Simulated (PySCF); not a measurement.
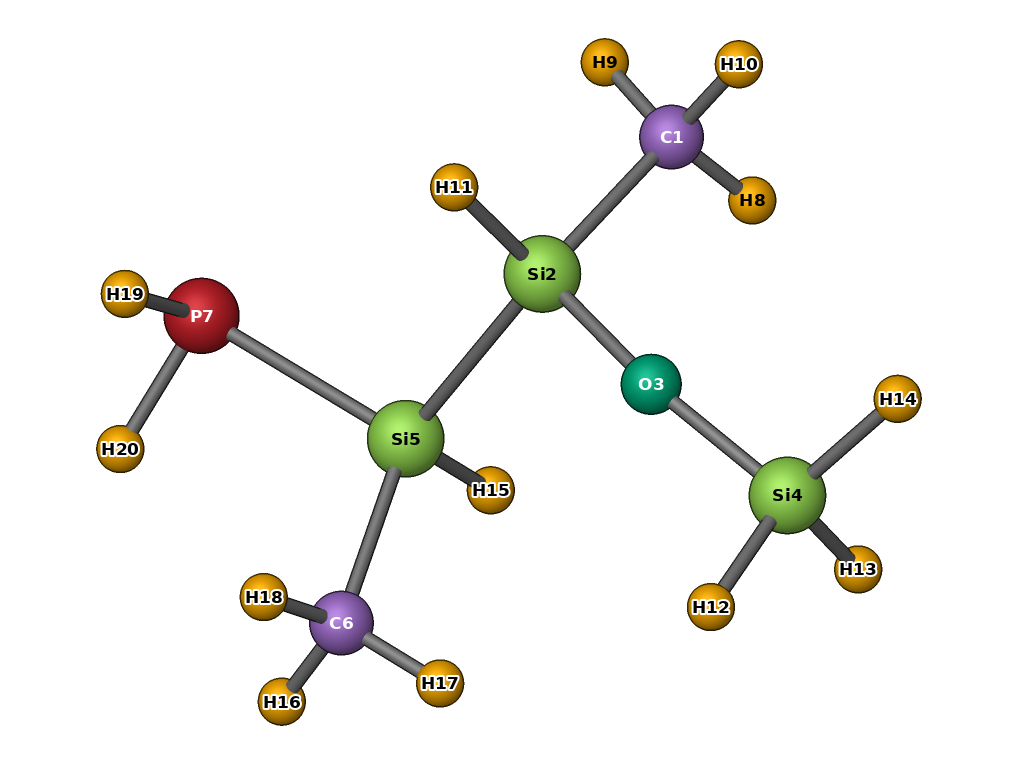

The questions are on isotropic NMR shieldings of the Si atoms. The computed structure is the end point of a GFN2-xTB optimisation. No frequency run is at hand to confirm it as a minimum. Properties computed with GIAO PBE0/pcSseg-1 NMR shielding, non-relativistic, gas phase (PySCF 2.14.0).

Give the isotropic NMR shieldings of the Si atoms atom by atom.

```csv
atom,σ (ppm)
Si2,353.8
Si4,394.1
Si5,407.5
```

The geometry is semi-empirical. Around P, Si such bond lengths and angles can be off by a tenth of an ångström or more and by several degrees, and values that hang on the shape move with them.

Time and hardware: the PBE0/pcSseg-1 NMR shielding run behind this (20 atoms in its input) took 2.2 min of wall time on one thread of Intel Xeon at 2.5 GHz, with a peak memory of 0.96 GiB. The host was shared, so the time is rough.
